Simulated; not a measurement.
**SiH$_{2}$Cl$_{2}$: geometry relaxation**

SiH$_{2}$Cl$_{2}$, computed with RKS PBE0-D4/def2-SVP.

The input holds or restrains some coordinates. It belongs to a series of runs on one base structure; here: pulled along the bonds that form and break, towards end B. Figures and captions count atoms from 1; the log counts them from 0 in places.

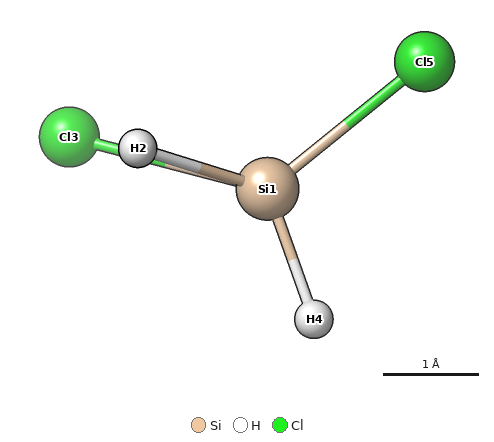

**Figure 1.** The input geometry (ball-and-stick view, seen on its broad side; atoms are numbered from 1 in the order of the input).

Input file:
```yaml
crystal:
  periodic: [false, false, false]
  atoms:
    - { symbol: Si, position_ang: [0.0, 0.0, 0.0] }
    - { symbol: H, position_ang: [0.6625, 0.0, 1.522] }
    - { symbol: Cl, position_ang: [2.2646, 0.0, 0.5484] }
    - { symbol: H, position_ang: [-0.6877, 1.1914, -0.4862] }
    - { symbol: Cl, position_ang: [-1.0032, -1.7381, -0.7093] }
basis:
  gaussian: { orbitals: def2-SVP }
hamiltonian:
  xc: pbe0
  dispersion: d4
relax:
  f_tol: 0.15
  max_steps: 25
  restrain:
    - { distance: [1, 2], at: 1.37, k: 30.0 }
    - { distance: [0, 1], at: 2.66, k: 30.0 }
    - { distance: [0, 2], at: 3.33, k: 30.0 }
output:
  orbitals: {}
```

Hardware: 1 thread of Arm Neoverse V2, 24 GiB of memory available, shared host.

Command:
```bash
dft run input.yaml --threads 1 --pin off --max-ram 2048MiB --backend cpu --events-out ev --progress --plain --runs-dir out
```

Log:
```
The last accepted step is kept in [file] (removed where the run ends without a failure and the disk answers)
Engine: dft, aarch64-unknown-linux-gnu
Functional definition: PBE0
  parameter a = 0.25
  parameter kappa = 0.804
  parameter beta = 0.06672455060314922
  exchange = (1 - a)*pbe_x(kappa = kappa, mu = beta*pi^2/3) + a*exact_x
  correlation = pbe_c(beta = beta)
628 factors; integrals over basis functions are off by at most 3.4e-4 eV
mean field evaluation 1: about -32932.3807 eV, gradient 1.5e1 eV
mean field evaluation 2: about -32931.4191 eV, gradient 2.4e1 eV
mean field evaluation 4: about -32933.1450 eV, gradient 7.1e-1 eV
mean field evaluation 8: about -32933.1483 eV, gradient 8.5e-3 eV
mean field -32933.14833681 eV, -1210.2708784879 hartree, gradient 3.4e-5 eV, S^2 0.000000; 0 other end points of the search recorded, 0 dependent functions left out
the calculation of the forces begins
reference -32933.14835680 eV, -1210.2708792225 hartree; 25, 25 occupied and 39, 39 virtual orbitals, 628 factors
relax step   1: F+E_penalty+E_count = -32933.24786207 eV  Δ(F+E_penalty+E_count) = +0.000e0 eV  max|allowed force component| = 3.993e0 eV/Å  E_restraint = 33.82157035 eV  max|allowed force component, restraints' pulls added| = 3.962e1 eV/Å  Δτ_max = 0.0000 Å  (24 SCF iters, accepted)
  distance H 1 - Cl 2 = 1.8747 Å
  distance Si 0 - H 1 = 1.6599 Å
  distance Si 0 - Cl 2 = 2.3301 Å
these checks for a lower state are left out or cut short: starts, cluster_reference, orbital_swaps, neighbouring_geometries, increment
628 factors; integrals over basis functions are off by at most 3.4e-4 eV
mean field evaluation 16: about -32931.6372 eV, gradient 5.5e-1 eV
mean field -32931.64228791 eV, -1210.2155322117 hartree, gradient 9.6e-6 eV, S^2 0.000000; 0 other end points of the search recorded, 0 dependent functions left out
the calculation of the forces begins
reference -32931.64230797 eV, -1210.2155329489 hartree; 25, 25 occupied and 39, 39 virtual orbitals, 628 factors
relax step   2: F+E_penalty+E_count = -32931.75065785 eV  Δ(F+E_penalty+E_count) = +1.497e0 eV  max|allowed force component| = 6.234e0 eV/Å  E_restraint = 19.31327777 eV  max|allowed force component, restraints' pulls added| = 2.884e1 eV/Å  Δτ_max = 0.1950 Å  (34 SCF iters, accepted)
  distance H 1 - Cl 2 = 1.8301 Å
  distance Si 0 - H 1 = 1.9394 Å
  distance Si 0 - Cl 2 = 2.5839 Å
these checks for a lower state are left out or cut short: starts, cluster_reference, orbital_swaps, neighbouring_geometries, increment
628 factors; integrals over basis functions are off by at most 6.6e-4 eV
mean field -32930.35620766 eV, -1210.1682696342 hartree, gradient 2.1e-5 eV, S^2 0.000000; 0 other end points of the search recorded, 0 dependent functions left out
the calculation of the forces begins
reference -32930.35622786 eV, -1210.1682703766 hartree; 25, 25 occupied and 39, 39 virtual orbitals, 628 factors
relax step   3: F+E_penalty+E_count = -32930.46271857 eV  Δ(F+E_penalty+E_count) = +1.288e0 eV  max|allowed force component| = 7.090e0 eV/Å  E_restraint = 8.38661399 eV  max|allowed force component, restraints' pulls added| = 1.846e1 eV/Å  Δτ_max = 0.1948 Å  (37 SCF iters, accepted)
  distance H 1 - Cl 2 = 1.7179 Å
  distance Si 0 - H 1 = 2.2071 Å
  distance Si 0 - Cl 2 = 2.8474 Å
these checks for a lower state are left out or cut short: starts, cluster_reference, orbital_swaps, neighbouring_geometries, increment
630 factors; integrals over basis functions are off by at most 3.7e-4 eV
mean field evaluation 32: about -32930.6451 eV, gradient 1.1e0 eV
mean field -32930.65697043 eV, -1210.1793224623 hartree, gradient 1.6e-5 eV, S^2 0.000000; 0 other end points of the search recorded, 0 dependent functions left out
the calculation of the forces begins
reference -32930.65699117 eV, -1210.1793232243 hartree; 25, 25 occupied and 39, 39 virtual orbitals, 630 factors
relax step   4: F+E_penalty+E_count = -32930.75524713 eV  Δ(F+E_penalty+E_count) = -2.925e-1 eV  max|allowed force component| = 6.296e0 eV/Å  E_restraint = 1.63658115 eV  max|allowed force component, restraints' pulls added| = 9.699e0 eV/Å  Δτ_max = 0.1949 Å  (34 SCF iters, accepted)
  distance H 1 - Cl 2 = 1.5237 Å
  distance Si 0 - H 1 = 2.4680 Å
  distance Si 0 - Cl 2 = 3.1095 Å
these checks for a lower state are left out or cut short: starts, cluster_reference, orbital_swaps, neighbouring_geometries, increment
631 factors; integrals over basis functions are off by at most 8.0e-4 eV
mean field -32932.14082949 eV, -1210.2338532769 hartree, gradient 7.7e-5 eV, S^2 0.000000; 0 other end points of the search recorded, 0 dependent functions left out
the calculation of the forces begins
reference -32932.14085136 eV, -1210.2338540806 hartree; 25, 25 occupied and 39, 39 virtual orbitals, 631 factors
relax step   5: F+E_penalty+E_count = -32932.23370115 eV  Δ(F+E_penalty+E_count) = -1.478e0 eV  max|allowed force component| = 3.687e0 eV/Å  E_restraint = 0.04289909 eV  max|allowed force component, restraints' pulls added| = 3.140e0 eV/Å  Δτ_max = 0.1986 Å  (28 SCF iters, accepted)
  distance H 1 - Cl 2 = 1.3354 Å
  distance Si 0 - H 1 = 2.6524 Å
  distance Si 0 - Cl 2 = 3.2899 Å
these checks for a lower state are left out or cut short: starts, cluster_reference, orbital_swaps, neighbouring_geometries, increment
631 factors; integrals over basis functions are off by at most 7.1e-4 eV
mean field -32932.85708910 eV, -1210.2601753323 hartree, gradient 9.0e-6 eV, S^2 0.000000; 0 other end points of the search recorded, 0 dependent functions left out
the calculation of the forces begins
reference -32932.85711097 eV, -1210.2601761359 hartree; 25, 25 occupied and 39, 39 virtual orbitals, 631 factors
relax step   6: F+E_penalty+E_count = -32932.94847514 eV  Δ(F+E_penalty+E_count) = -7.148e-1 eV  max|allowed force component| = 1.309e0 eV/Å  E_restraint = 0.00540389 eV  max|allowed force component, restraints' pulls added| = 1.290e0 eV/Å  Δτ_max = 0.1946 Å  (27 SCF iters, accepted)
  distance H 1 - Cl 2 = 1.3554 Å
  distance Si 0 - H 1 = 2.6616 Å
  distance Si 0 - Cl 2 = 3.3420 Å
these checks for a lower state are left out or cut short: starts, cluster_reference, orbital_swaps, neighbouring_geometries, increment
631 factors; integrals over basis functions are off by at most 6.8e-4 eV
mean field -32933.12138516 eV, -1210.2698880332 hartree, gradient 7.9e-6 eV, S^2 0.000000; 0 other end points of the search recorded, 0 dependent functions left out
the calculation of the forces begins
reference -32933.12140675 eV, -1210.2698888267 hartree; 25, 25 occupied and 39, 39 virtual orbitals, 631 factors
relax step   7: F+E_penalty+E_count = -32933.21317147 eV  Δ(F+E_penalty+E_count) = -2.647e-1 eV  max|allowed force component| = 1.315e0 eV/Å  E_restraint = 0.00841246 eV  max|allowed force component, restraints' pulls added| = 1.307e0 eV/Å  Δτ_max = 0.2000 Å  (27 SCF iters, accepted)
  distance H 1 - Cl 2 = 1.3519 Å
  distance Si 0 - H 1 = 2.6636 Å
  distance Si 0 - Cl 2 = 3.3449 Å
these checks for a lower state are left out or cut short: starts, cluster_reference, orbital_swaps, neighbouring_geometries, increment
631 factors; integrals over basis functions are off by at most 6.8e-4 eV
mean field evaluation 64: about -32933.1803 eV, gradient 2.3e-5 eV
mean field -32933.18034637 eV, -1210.2720548179 hartree, gradient 2.3e-5 eV, S^2 0.000000; 0 other end points of the search recorded, 0 dependent functions left out
the calculation of the forces begins
reference -32933.18036782 eV, -1210.2720556058 hartree; 25, 25 occupied and 39, 39 virtual orbitals, 631 factors
relax step   8: F+E_penalty+E_count = -32933.27332103 eV  Δ(F+E_penalty+E_count) = -6.015e-2 eV  max|allowed force component| = 1.010e0 eV/Å  E_restraint = 0.01800964 eV  max|allowed force component, restraints' pulls added| = 1.218e-1 eV/Å  Δτ_max = 0.0834 Å  (25 SCF iters, accepted)
  distance H 1 - Cl 2 = 1.3356 Å
  distance Si 0 - H 1 = 2.6600 Å
  distance Si 0 - Cl 2 = 3.3258 Å
```

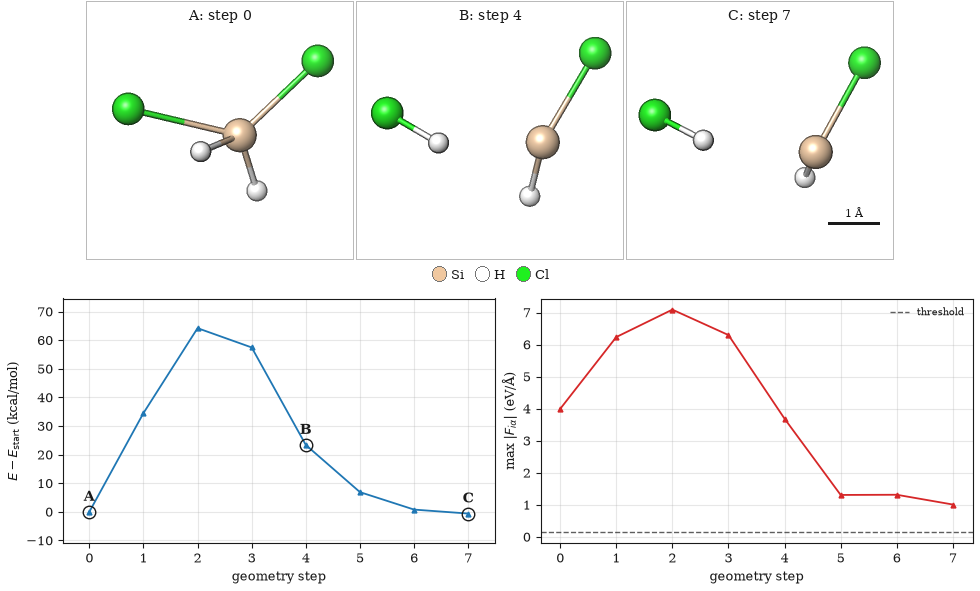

**Figure 2.** Frames of the restrained relaxation (ball-and-stick view, seen at a tilt) above the curves, on which the letters mark them (the first geometry is step 0 here and step 1 in the log).

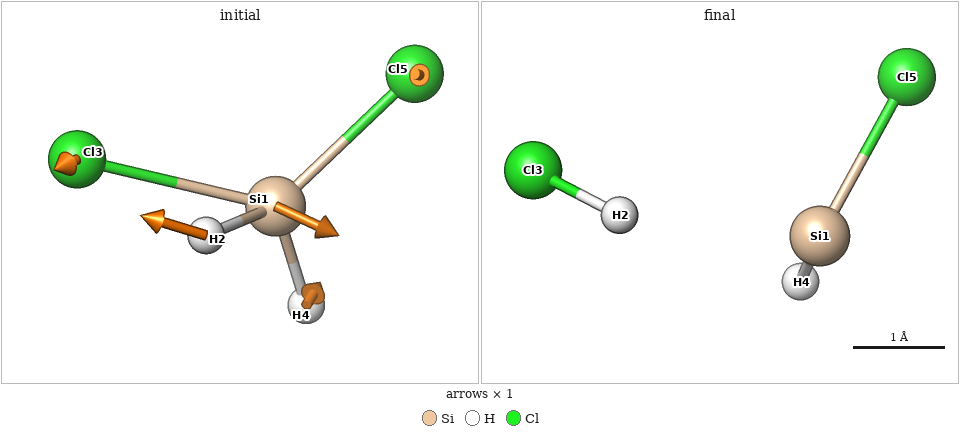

**Figure 3.** Before (left) and after (right) the restrained relaxation, at one scale (ball-and-stick view, seen at a tilt). The orange arrows give the displacements, at true length. Si1 moves most after the best rigid fit: 0.81 Å. Largest moves by element: Si 0.81 Å, H 0.80 Å, Cl 0.40 Å. Among the contacts that change: Si1–H2 1.660 → 2.660 Å, Si1–Cl3 2.330 → 3.326 Å, H2–Cl3 1.875 → 1.336 Å, Si1–H4 1.459 → 1.535 Å. New bonds form: H2–Cl3 (1.87 → 1.34 Å). Bonds break: Si1–Cl3 (2.33 → 3.33 Å), Si1–H2 (1.66 → 2.66 Å). Among the angles that change: H4–Si1–Cl5 109.5° → 95.7°. Over 7 geometry steps the energy falls by 0.59 kcal/mol. Largest force component: 4 eV/Å at the start, 1 eV/Å at the end. (Atoms are counted from 1 in the order of the input.)

```
631 factors; integrals over basis functions are off by at most 6.8e-4 eV
mean field -32933.18034637 eV, -1210.2720548179 hartree, gradient 2.3e-5 eV, S^2 0.000000; 1 other end points of the search recorded, 0 dependent functions left out
the calculation of the forces begins
reference -32933.18036782 eV, -1210.2720556058 hartree; 25, 25 occupied and 39, 39 virtual orbitals, 631 factors
Total energy: -32933.27334247 eV, -1210.2754723614 hartree
Atom 0 at    -0.775920     0.007840     0.195227 Å, force     0.077775     0.124863     0.005956 eV/Å
Atom 1 at     1.400579    -0.053001     1.723266 Å, force     0.904545     0.117508    -0.645191 eV/Å
Atom 2 at     2.466474     0.088930     0.931084 Å, force    -1.009730    -0.118311     0.614987 eV/Å
Atom 3 at    -0.740461     1.043247    -0.937587 Å, force     0.034679    -0.008605     0.072920 eV/Å
Atom 4 at    -1.114472    -1.633716    -1.037090 Å, force    -0.007269    -0.115455    -0.048672 eV/Å
Dipole moment:    -0.096507     0.167131     0.222086 e Å
```

Trajectory as extended XYZ (Å, eV, eV/Å), 8 frames, from step=1 to step=8:
```
5
Properties=species:S:1:pos:R:3:forces:R:3 step=1 energy=-32933.24786
Si    0.0000    0.0000    0.0000    1.5062  -1.4929   3.9925
H     0.6625    0.0000    1.5220   -3.4709  -0.1003  -0.9355
Cl    2.2646    0.0000    0.5484    0.6819   0.0352  -2.4373
H    -0.6877    1.1914   -0.4862    0.2782   0.4270  -0.7579
Cl   -1.0032   -1.7381   -0.7093    1.0047   1.1309   0.1381
5
Properties=species:S:1:pos:R:3:forces:R:3 step=2 energy=-32931.75066
Si   -0.1583   -0.0105   -0.1134    3.0169  -1.6931   6.2338
H     0.7727   -0.0008    1.5879   -2.6132  -0.0892  -2.0475
Cl    2.3214    0.0002    0.6130    0.0465   0.0477  -1.6092
H    -0.6948    1.2065   -0.4980   -0.5403   1.9191  -1.7534
Cl   -1.0049   -1.7420   -0.7145    0.0901  -0.1846  -0.8237
5
Properties=species:S:1:pos:R:3:forces:R:3 step=3 energy=-32930.46272
Si   -0.3316   -0.0272   -0.2007    2.9438  -0.7136   7.0898
H     0.9149    0.0004    1.6204   -0.1886  -0.1029  -2.4632
Cl    2.3680    0.0020    0.7041   -0.5711   0.0812   0.2487
H    -0.7039    1.2318   -0.5198   -1.0798   3.0383  -2.7542
Cl   -1.0112   -1.7537   -0.7291   -1.1043  -2.3031  -2.1211
5
Properties=species:S:1:pos:R:3:forces:R:3 step=4 energy=-32930.75525
Si   -0.5162   -0.0267   -0.2284    2.2849  -0.5033   6.2964
H     1.1096    0.0021    1.6281    1.9766  -0.0696  -2.2615
Cl    2.4075    0.0069    0.8299   -1.7199   0.0733   1.6141
H    -0.7230    1.2827   -0.5758   -1.2270   2.8242  -3.1754
Cl   -1.0418   -1.8117   -0.7789   -1.3146  -2.3246  -2.4737
5
Properties=species:S:1:pos:R:3:forces:R:3 step=5 energy=-32932.23370
Si   -0.6621   -0.0318   -0.1323    0.7996   0.3343   3.6869
H     1.3076   -0.0023    1.6439    0.7232  -0.0399  -0.6860
Cl    2.4459    0.0101    0.9458   -0.6398   0.0406   0.5302
H    -0.7688    1.3613   -0.7079   -0.4478  -0.0416  -1.9497
Cl   -1.0864   -1.8840   -0.8747   -0.4352  -0.2935  -1.5814
5
Properties=species:S:1:pos:R:3:forces:R:3 step=6 energy=-32932.94847
Si   -0.7203   -0.0076    0.0518    0.0509  -0.0066   0.6972
H     1.3671   -0.0118    1.7031    1.2374   0.0019  -0.8950
Cl    2.4972    0.0153    0.9554   -1.3088  -0.0017   0.8040
H    -0.8048    1.2913   -0.8565   -0.0732  -0.9974  -0.4020
Cl   -1.1030   -1.8339   -0.9790    0.0937   1.0038  -0.2042
5
Properties=species:S:1:pos:R:3:forces:R:3 step=7 energy=-32933.21317
Si   -0.7492    0.0184    0.1624   -0.0723  -0.6640  -0.0974
H     1.4010    0.0040    1.7344    1.2148   0.0048  -0.8693
Cl    2.5016    0.0288    0.9498   -1.3149  -0.0047   0.8177
H    -0.7970    1.0999   -0.9142    0.0172  -0.0853  -0.2086
Cl   -1.1202   -1.6979   -1.0576    0.1552   0.7492   0.3576
5
Properties=species:S:1:pos:R:3:forces:R:3 step=8 energy=-32933.27332
Si   -0.7759    0.0078    0.1952    0.0778   0.1249   0.0060
H     1.4006   -0.0530    1.7233    0.9045   0.1175  -0.6452
Cl    2.4665    0.0889    0.9311   -1.0097  -0.1183   0.6150
H    -0.7405    1.0432   -0.9376    0.0347  -0.0086   0.0729
Cl   -1.1145   -1.6337   -1.0371   -0.0073  -0.1155  -0.0487
```

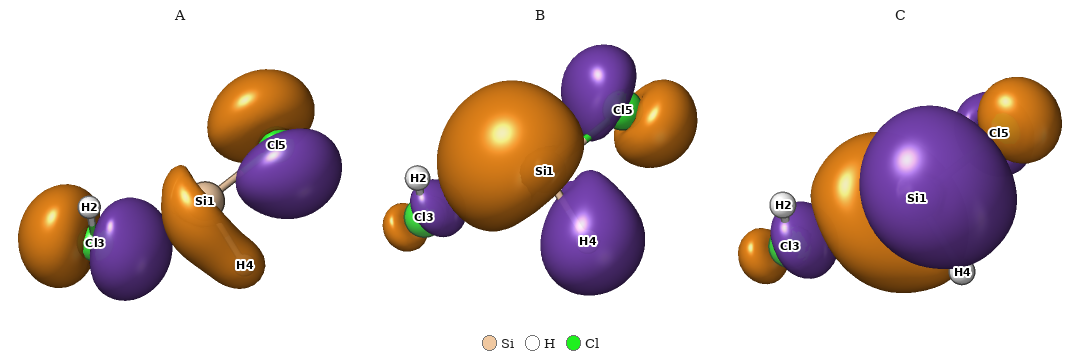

**Figure 4.** Three frontier orbitals at ±0.1 Å⁻³ᐟ² (orange and purple are the two phases). A is the HOMO−1 (−9.36 eV). B is the HOMO (−6.98 eV). It lies mainly on Si1 (60 %), Cl5 (20 %) and H4 (15 %). C is the LUMO (−2.83 eV). Its weight (Hirshfeld) is mainly on Si1 (75 %) and Cl5 (15 %). The HOMO–LUMO gap is 4.15 eV between the orbital energies.

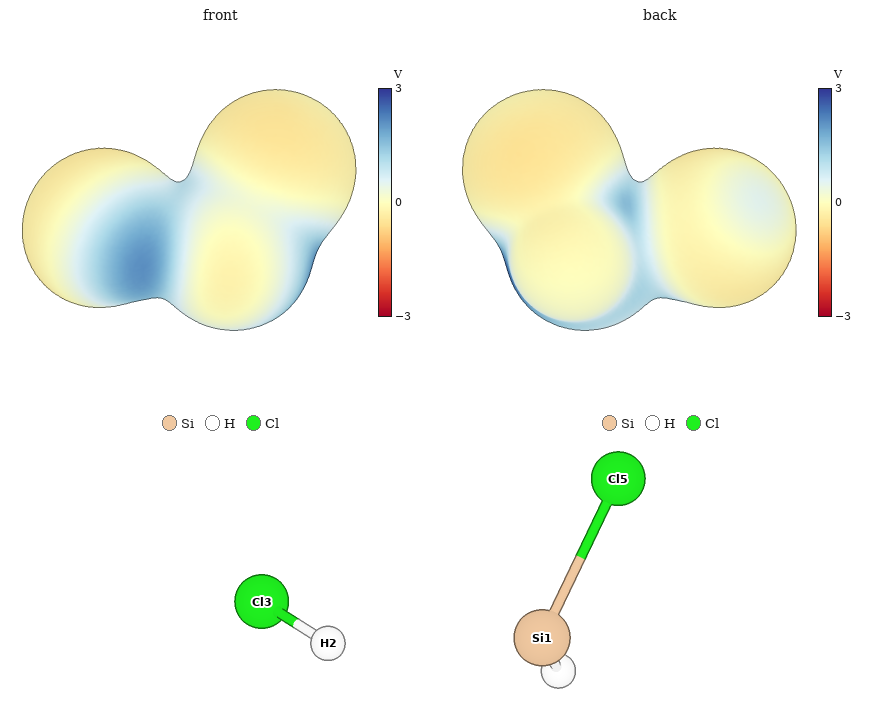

**Figure 5.** The electrostatic potential painted on the density surface at 0.002 e/bohr³, seen at a tilt and from behind; red is negative and blue positive. The bare structure is drawn below in the same view. A positive charge is drawn to the negative regions and a negative charge to the positive ones.

Summary:

| quantity | value |
| --- | --- |
| outcome | converged under the restraints of the input |
| total energy | −32933.2733 eV |
| mean-field energy | −32933.1804 eV |
| largest force (length of the vector) at the end, held atoms and coordinates included | 1.188 eV/Å |
| wall time | 15 s |
| peak memory | 0.12 GiB |
